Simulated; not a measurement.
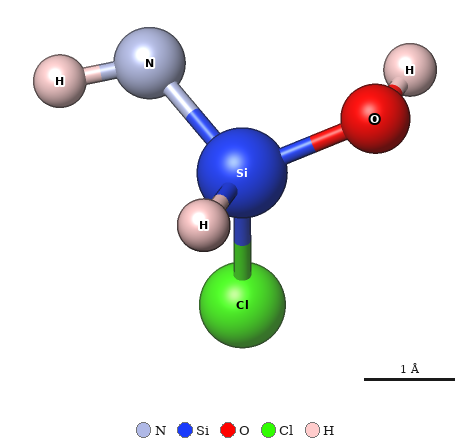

*The input geometry (ball-and-stick view, seen at a tilt).*

Bond lengths as drawn: Cl–Si 2.06 Å, H–N 1.02 Å, H–O 0.96 Å, H–Si 1.47 Å, N–Si 1.74 Å and O–Si 1.62 Å.

**Geometry relaxation of SiNH$_{3}$ClO (charge −1)**

- system: SiNH$_{3}$ClO, charge −1
- method: B3LYP/def2-SVP, RKS

The geometry comes from this level: PBE0-D4/def2-TZVP. Figures and captions count atoms from 1; the log counts them from 0 in places.

Input:
```yaml
crystal:
  periodic: [false, false, false]
  atoms:
    - {symbol: "N", position_ang: [-0.309900, 1.111500, -0.879100]}
    - {symbol: Si, position_ang: [-0.073900, -0.114300, 0.330400]}
    - {symbol: O, position_ang: [1.465600, -0.630300, 0.304800]}
    - {symbol: Cl, position_ang: [-1.390000, -1.593900, -0.221000]}
    - {symbol: H, position_ang: [-1.151500, 1.677300, -0.756300]}
    - {symbol: H, position_ang: [-0.348600, 0.280200, 1.724700]}
    - {symbol: H, position_ang: [1.869600, -0.798400, -0.549200]}
basis:
  gaussian: {orbitals: def2-SVP}
relax: {}
hamiltonian: {xc: {name: B3LYP}}
total_charge: -1
```

Run on 1 thread of Intel Xeon (Granite Rapids), 32 GiB of memory available, shared host.

Command:
```bash
dft run in.yaml --threads 1 --pin off --max-ram 3480MiB --events-out events.jsonl --progress --plain --runs-dir runs
```

What the program printed:
```
The last accepted step is kept in runs//last_step.txt (removed where the run ends without a failure and the disk answers)
Functional definition: B3LYP
  name "B3LYP"
  parameter a0 = 0.2
  parameter ax = 0.72
  parameter ac = 0.81
  exchange = (1 - a0 - ax)*slater_x + ax*b88_x + a0*exact_x
  correlation = (1 - ac)*vwn_rpa_c + ac*lyp_c
808 factors; integrals over basis functions are off by at most 2.9e-4 eV
mean field evaluation 1: about -23973.1317 eV, gradient 5.7e1 eV
mean field evaluation 2: about -23914.4809 eV, gradient 1.4e2 eV
mean field evaluation 4: about -23979.8572 eV, gradient 1.4e1 eV
mean field evaluation 8: about -23980.1772 eV, gradient 4.9e-1 eV
mean field evaluation 16: about -23980.1778 eV, gradient 3.8e-5 eV
mean field -23980.17775481 eV, -881.2552781408 hartree, gradient 3.8e-5 eV, S^2 0.000000; 0 other end points of the search recorded, 0 dependent functions left out
the calculation of the forces begins
reference -23980.17797615 eV, -881.2552862752 hartree; 25, 25 occupied and 54, 54 virtual orbitals, 808 factors
relax step   1: F+E_penalty+E_count = -23980.17775481 eV  Δ(F+E_penalty+E_count) = +0.000e0 eV  max|allowed force component| = 5.672e0 eV/Å  Δτ_max = 0.0000 Å  (27 SCF iters, accepted)
these checks for a lower state are left out or cut short: starts, cluster_reference, orbital_swaps, neighbouring_geometries, increment
808 factors; integrals over basis functions are off by at most 3.5e-4 eV
mean field -23980.90750405 eV, -881.2820959310 hartree, gradient 1.9e-5 eV, S^2 0.000000; 0 other end points of the search recorded, 0 dependent functions left out
the calculation of the forces begins
reference -23980.90772680 eV, -881.2821041167 hartree; 25, 25 occupied and 54, 54 virtual orbitals, 808 factors
relax step   2: F+E_penalty+E_count = -23980.90750405 eV  Δ(F+E_penalty+E_count) = -7.297e-1 eV  max|allowed force component| = 2.106e0 eV/Å  Δτ_max = 0.1948 Å  (30 SCF iters, accepted)
these checks for a lower state are left out or cut short: starts, cluster_reference, orbital_swaps, neighbouring_geometries, increment
808 factors; integrals over basis functions are off by at most 3.6e-4 eV
mean field -23980.98275942 eV, -881.2848615149 hartree, gradient 1.9e-5 eV, S^2 0.000000; 0 other end points of the search recorded, 0 dependent functions left out
the calculation of the forces begins
reference -23980.98298184 eV, -881.2848696886 hartree; 25, 25 occupied and 54, 54 virtual orbitals, 808 factors
relax step   3: F+E_penalty+E_count = -23980.98275942 eV  Δ(F+E_penalty+E_count) = -7.526e-2 eV  max|allowed force component| = 5.840e-1 eV/Å  Δτ_max = 0.0428 Å  (30 SCF iters, accepted)
these checks for a lower state are left out or cut short: starts, cluster_reference, orbital_swaps, neighbouring_geometries, increment
808 factors; integrals over basis functions are off by at most 3.5e-4 eV
mean field evaluation 32: about -23980.7691 eV, gradient 8.7e0 eV
mean field -23981.01339622 eV, -881.2859873966 hartree, gradient 1.2e-5 eV, S^2 0.000000; 0 other end points of the search recorded, 0 dependent functions left out
the calculation of the forces begins
reference -23981.01361933 eV, -881.2859955956 hartree; 25, 25 occupied and 54, 54 virtual orbitals, 808 factors
relax step   4: F+E_penalty+E_count = -23981.01339622 eV  Δ(F+E_penalty+E_count) = -3.064e-2 eV  max|allowed force component| = 5.165e-1 eV/Å  Δτ_max = 0.1244 Å  (29 SCF iters, accepted)
these checks for a lower state are left out or cut short: starts, cluster_reference, orbital_swaps, neighbouring_geometries, increment
808 factors; integrals over basis functions are off by at most 3.6e-4 eV
mean field -23981.03541120 eV, -881.2867964319 hartree, gradient 2.1e-5 eV, S^2 0.000000; 0 other end points of the search recorded, 0 dependent functions left out
the calculation of the forces begins
reference -23981.03563504 eV, -881.2868046578 hartree; 25, 25 occupied and 54, 54 virtual orbitals, 808 factors
relax step   5: F+E_penalty+E_count = -23981.03541120 eV  Δ(F+E_penalty+E_count) = -2.201e-2 eV  max|allowed force component| = 2.459e-1 eV/Å  Δτ_max = 0.0913 Å  (29 SCF iters, accepted)
these checks for a lower state are left out or cut short: starts, cluster_reference, orbital_swaps, neighbouring_geometries, increment
808 factors; integrals over basis functions are off by at most 3.9e-4 eV
mean field -23981.04338098 eV, -881.2870893162 hartree, gradient 6.4e-5 eV, S^2 0.000000; 0 other end points of the search recorded, 0 dependent functions left out
the calculation of the forces begins
reference -23981.04360472 eV, -881.2870975382 hartree; 25, 25 occupied and 54, 54 virtual orbitals, 808 factors
relax step   6: F+E_penalty+E_count = -23981.04338098 eV  Δ(F+E_penalty+E_count) = -7.970e-3 eV  max|allowed force component| = 2.586e-1 eV/Å  Δτ_max = 0.0598 Å  (26 SCF iters, accepted)
these checks for a lower state are left out or cut short: starts, cluster_reference, orbital_swaps, neighbouring_geometries, increment
808 factors; integrals over basis functions are off by at most 3.7e-4 eV
mean field -23981.04104067 eV, -881.2870033110 hartree, gradient 2.7e-5 eV, S^2 0.000000; 0 other end points of the search recorded, 0 dependent functions left out
the calculation of the forces begins
reference -23981.04126461 eV, -881.2870115409 hartree; 25, 25 occupied and 54, 54 virtual orbitals, 808 factors
relax step   7: F+E_penalty+E_count = -23981.04104067 eV  Δ(F+E_penalty+E_count) = +2.340e-3 eV  max|allowed force component| = 2.120e-1 eV/Å  Δτ_max = 0.0692 Å  (29 SCF iters, rejected (line search))
these checks for a lower state are left out or cut short: starts, cluster_reference, orbital_swaps, neighbouring_geometries, increment
808 factors; integrals over basis functions are off by at most 3.8e-4 eV
mean field -23981.04678595 eV, -881.2872144463 hartree, gradient 7.3e-5 eV, S^2 0.000000; 0 other end points of the search recorded, 0 dependent functions left out
the calculation of the forces begins
reference -23981.04700978 eV, -881.2872226719 hartree; 25, 25 occupied and 54, 54 virtual orbitals, 808 factors
relax step   8: F+E_penalty+E_count = -23981.04678595 eV  Δ(F+E_penalty+E_count) = -3.405e-3 eV  max|allowed force component| = 1.098e-1 eV/Å  Δτ_max = 0.0346 Å  (27 SCF iters, accepted)
these checks for a lower state are left out or cut short: starts, cluster_reference, orbital_swaps, neighbouring_geometries, increment
808 factors; integrals over basis functions are off by at most 3.8e-4 eV
mean field evaluation 64: about -23981.0419 eV, gradient 9.9e-3 eV
mean field -23981.04716820 eV, -881.2872284938 hartree, gradient 7.1e-5 eV, S^2 0.000000; 0 other end points of the search recorded, 0 dependent functions left out
the calculation of the forces begins
reference -23981.04739142 eV, -881.2872366968 hartree; 25, 25 occupied and 54, 54 virtual orbitals, 808 factors
relax step   9: F+E_penalty+E_count = -23981.04716820 eV  Δ(F+E_penalty+E_count) = -3.823e-4 eV  max|allowed force component| = 8.973e-2 eV/Å  Δτ_max = 0.0312 Å  (27 SCF iters, accepted)
these checks for a lower state are left out or cut short: starts, cluster_reference, orbital_swaps, neighbouring_geometries, increment
808 factors; integrals over basis functions are off by at most 3.8e-4 eV
mean field -23981.04763477 eV, -881.2872456398 hartree, gradient 2.0e-5 eV, S^2 0.000000; 0 other end points of the search recorded, 0 dependent functions left out
the calculation of the forces begins
reference -23981.04785834 eV, -881.2872538560 hartree; 25, 25 occupied and 54, 54 virtual orbitals, 808 factors
relax step  10: F+E_penalty+E_count = -23981.04763477 eV  Δ(F+E_penalty+E_count) = -4.666e-4 eV  max|allowed force component| = 8.711e-3 eV/Å  Δτ_max = 0.0061 Å  (24 SCF iters, accepted)
```

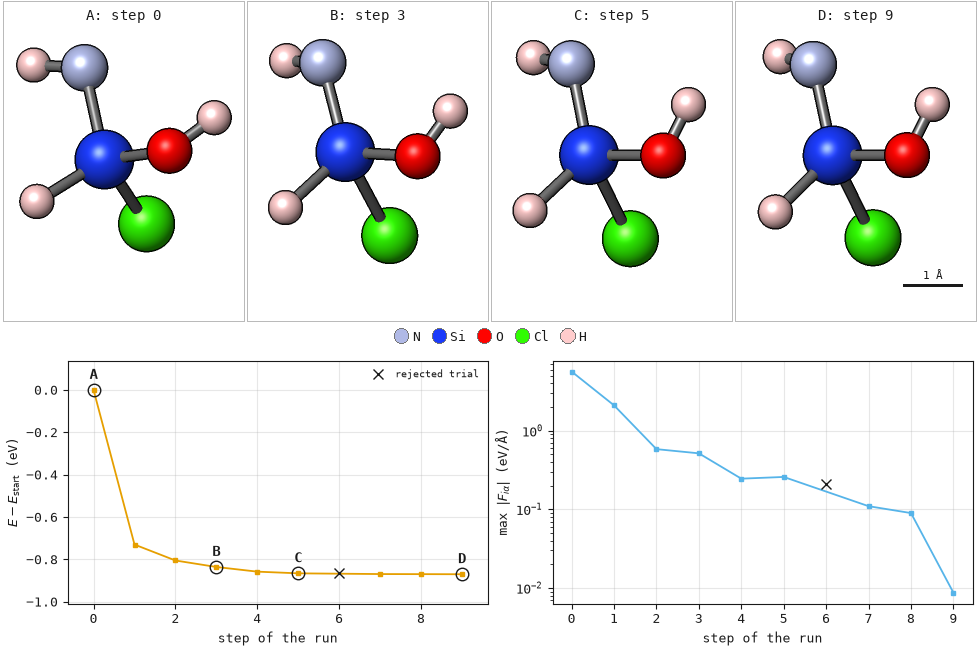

*Frames of the relaxation (ball-and-stick view, seen at a tilt) above the curves, on which the letters mark them (the first geometry is step 0 here and step 1 in the log).*

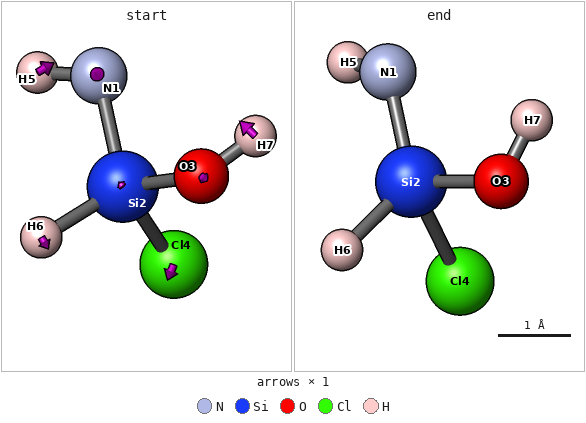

*Before (left) and after (right) the relaxation, at one scale (ball-and-stick view, seen at a tilt). The pink arrows give the displacements, at true length.*

After 9 geometry steps the energy has fallen by 0.870 eV. Largest force component: 5.7 eV/Å at the start, 0.0087 eV/Å at the end. The line search rejected the trial step at point 6 (counted from 0) and went back. The atom that moves furthest after the best rigid fit is H7 (0.33 Å). By element the largest moves are H 0.33 Å, Cl 0.26 Å, N 0.23 Å, O 0.14 Å, Si 0.10 Å. Among the contacts that change: Si2–Cl4 2.056 → 2.226 Å, N1–Si2 1.738 → 1.638 Å, Si2–O3 1.624 → 1.699 Å, Si2–H6 1.475 → 1.512 Å. Among the angles that change: Si2–O3–H7 118.0° → 104.1°, N1–Si2–Cl4 103.5° → 117.1°, Cl4–Si2–H6 109.1° → 96.1°. (Atoms are counted from 1 in the order of the input.)

```
808 factors; integrals over basis functions are off by at most 3.8e-4 eV
mean field -23981.04763477 eV, -881.2872456398 hartree, gradient 2.0e-5 eV, S^2 0.000000; 1 other end points of the search recorded, 0 dependent functions left out
the calculation of the forces begins
reference -23981.04785834 eV, -881.2872538560 hartree; 25, 25 occupied and 54, 54 virtual orbitals, 808 factors
Total energy: -23981.04785834 eV, -881.2872538560 hartree
Atom 0 at    -0.143441     1.215692    -0.764833 Å, force     0.005148    -0.007512     0.004533 eV/Å
Atom 1 at    -0.103250    -0.024073     0.304808 Å, force     0.003546     0.006029     0.005357 eV/Å
Atom 2 at     1.429696    -0.755744     0.260403 Å, force     0.004022    -0.001492    -0.000117 eV/Å
Atom 3 at    -1.530719    -1.699187    -0.030696 Å, force    -0.006189    -0.007224    -0.005631 eV/Å
Atom 4 at    -1.058500     1.589814    -1.019615 Å, force    -0.008711     0.006931    -0.005103 eV/Å
Atom 5 at    -0.330977     0.083955     1.795197 Å, force     0.003653     0.003339    -0.000146 eV/Å
Atom 6 at     1.798492    -0.478358    -0.590964 Å, force    -0.001468    -0.000071     0.001106 eV/Å
Dipole moment:    -0.088311    -0.290360    -0.029941 e Å
```

Trajectory as extended XYZ (Å, eV, eV/Å), 10 frames, from step=1 to step=10:
```
7
Properties=species:S:1:pos:R:3:forces:R:3 step=1 energy=-23980.17776
N    -0.3099    1.1115   -0.8791    1.2148  -1.4652   1.6450
Si   -0.0739   -0.1143    0.3304   -1.5799   5.6718  -3.2779
O     1.4656   -0.6303    0.3048    1.8864  -1.4012   0.6939
Cl   -1.3900   -1.5939   -0.2210   -1.0875  -2.3255   0.1820
H    -1.1515    1.6773   -0.7563   -0.2576  -0.0416   0.1093
H    -0.3486    0.2802    1.7247    0.0440  -0.6263   0.8856
H     1.8696   -0.7984   -0.5492   -0.2203   0.1879  -0.2379
7
Properties=species:S:1:pos:R:3:forces:R:3 step=2 energy=-23980.90750
N    -0.2179    1.2444   -0.8722   -0.1345  -0.9832   1.0963
Si   -0.1008   -0.0115    0.2560   -0.7333   2.1063  -1.1140
O     1.4175   -0.6767    0.2987    1.0960  -0.6185   0.1603
Cl   -1.3891   -1.7456   -0.0988   -0.2322  -0.3458   0.0249
H    -1.1436    1.7061   -0.8122    0.2794  -0.1822  -0.1062
H    -0.3632    0.1859    1.7372   -0.0194  -0.1430  -0.0396
H     1.8584   -0.7705   -0.5544   -0.2561   0.1664  -0.0218
7
Properties=species:S:1:pos:R:3:forces:R:3 step=3 energy=-23980.98276
N    -0.1903    1.2622   -0.8481   -0.4423  -0.2836   0.4676
Si   -0.0986    0.0251    0.2524   -0.1859   0.5156  -0.2569
O     1.4188   -0.6943    0.2917    0.5840  -0.2446   0.1218
Cl   -1.4005   -1.7484   -0.0725   -0.1467  -0.0557  -0.0466
H    -1.1415    1.6757   -0.8422    0.3886  -0.0995  -0.1366
H    -0.3786    0.1586    1.7428    0.0406   0.0155  -0.1501
H     1.8520   -0.7467   -0.5698   -0.2384   0.1522   0.0007
7
Properties=species:S:1:pos:R:3:forces:R:3 step=4 energy=-23981.01340
N    -0.1791    1.2650   -0.7799    0.5165  -0.2889  -0.0162
Si   -0.0782    0.0066    0.2635   -0.4663   0.1593   0.4119
O     1.4292   -0.7524    0.2975    0.1137   0.0597   0.1168
Cl   -1.4432   -1.7197   -0.0712   -0.0971  -0.0327  -0.0484
H    -1.1206    1.6126   -0.9233   -0.3318   0.1624  -0.1272
H    -0.3486    0.1534    1.7472    0.0316  -0.0798   0.0007
H     1.8018   -0.6333   -0.5795    0.2334   0.0200  -0.3376
7
Properties=species:S:1:pos:R:3:forces:R:3 step=5 energy=-23981.03541
N    -0.1572    1.2135   -0.8042    0.2459  -0.2025   0.1324
Si   -0.0942   -0.0121    0.2855   -0.0801  -0.0124   0.0645
O     1.4305   -0.7668    0.2773   -0.0870   0.1422  -0.0381
Cl   -1.4847   -1.7294   -0.0598    0.0062   0.0578   0.0613
H    -1.0824    1.6192   -0.9297   -0.1714   0.1183  -0.1061
H    -0.3517    0.1500    1.7727    0.0180  -0.0963  -0.0785
H     1.8010   -0.5423   -0.5875    0.0684  -0.0071  -0.0355
7
Properties=species:S:1:pos:R:3:forces:R:3 step=6 energy=-23981.04338
N    -0.1357    1.1989   -0.7967   -0.1282   0.0059   0.0302
Si   -0.1041   -0.0265    0.2925    0.0690  -0.0583   0.0506
O     1.4312   -0.7614    0.2648    0.0018   0.1202  -0.2586
Cl   -1.5182   -1.7255   -0.0275    0.0282   0.0475   0.0074
H    -1.0562    1.6161   -0.9639    0.0863  -0.0056  -0.0506
H    -0.3541    0.1133    1.7783    0.0123  -0.0255  -0.0194
H     1.7983   -0.4829   -0.5933   -0.0694  -0.0842   0.2404
7
Properties=species:S:1:pos:R:3:forces:R:3 step=7 energy=-23981.04104 accepted=F
N    -0.1530    1.2266   -0.7390    0.2120  -0.0931  -0.0365
Si   -0.0983   -0.0304    0.3073   -0.1230   0.1247  -0.2072
O     1.4290   -0.7707    0.2451    0.0082  -0.0257   0.1405
Cl   -1.5343   -1.7028   -0.0272    0.0254   0.0020   0.0036
H    -1.0603    1.5849   -1.0255   -0.1429   0.0472  -0.0165
H    -0.3409    0.1032    1.7837    0.0657  -0.0946   0.1632
H     1.8191   -0.4787   -0.5901   -0.0454   0.0394  -0.0471
7
Properties=species:S:1:pos:R:3:forces:R:3 step=8 energy=-23981.04679
N    -0.1411    1.2078   -0.7796   -0.0309  -0.0083   0.0110
Si   -0.1054   -0.0262    0.2976    0.0610  -0.0240   0.0484
O     1.4283   -0.7606    0.2613    0.0073   0.0507  -0.1098
Cl   -1.5284   -1.7096   -0.0298    0.0069   0.0156   0.0026
H    -1.0593    1.6008   -0.9948    0.0066   0.0168  -0.0325
H    -0.3366    0.0974    1.7876   -0.0082  -0.0144  -0.0169
H     1.8038   -0.4775   -0.5878   -0.0426  -0.0364   0.0971
7
Properties=species:S:1:pos:R:3:forces:R:3 step=9 energy=-23981.04717
N    -0.1434    1.2156   -0.7642   -0.0688   0.0541  -0.0250
Si   -0.0999   -0.0221    0.3071   -0.0412  -0.0192  -0.0079
O     1.4313   -0.7569    0.2588    0.0069   0.0120   0.0153
Cl   -1.5301   -1.6932   -0.0296   -0.0165  -0.0276  -0.0112
H    -1.0612    1.5872   -1.0228    0.0897  -0.0373   0.0320
H    -0.3351    0.0800    1.7972    0.0349   0.0177  -0.0059
H     1.7998   -0.4786   -0.5924   -0.0051   0.0003   0.0026
7
Properties=species:S:1:pos:R:3:forces:R:3 step=10 energy=-23981.04763
N    -0.1434    1.2157   -0.7648    0.0051  -0.0075   0.0045
Si   -0.1032   -0.0241    0.3048    0.0035   0.0060   0.0054
O     1.4297   -0.7557    0.2604    0.0040  -0.0015  -0.0001
Cl   -1.5307   -1.6992   -0.0307   -0.0062  -0.0072  -0.0056
H    -1.0585    1.5898   -1.0196   -0.0087   0.0069  -0.0051
H    -0.3310    0.0840    1.7952    0.0037   0.0033  -0.0001
H     1.7985   -0.4784   -0.5910   -0.0015  -0.0001   0.0011
```

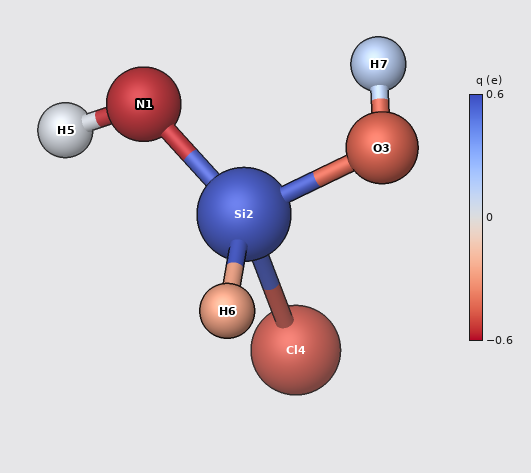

*Mulliken charges, as the colour of each atom (ball-and-stick view, seen at a tilt; atoms are numbered from 1 in the order of the input).*

By element: N −0.56, Si +0.57, O −0.44, Cl −0.49 and H −0.25 to +0.15 e.

Results in brief:

| quantity | value |
| --- | --- |
| outcome | converged |
| total energy | −881.287254 hartree |
| basis functions | 79 |
| largest force | 0.012 eV/Å |
| SCF solution under orbital rotations | stable |
| wall time | 18 s |
| peak memory | 0.17 GiB |
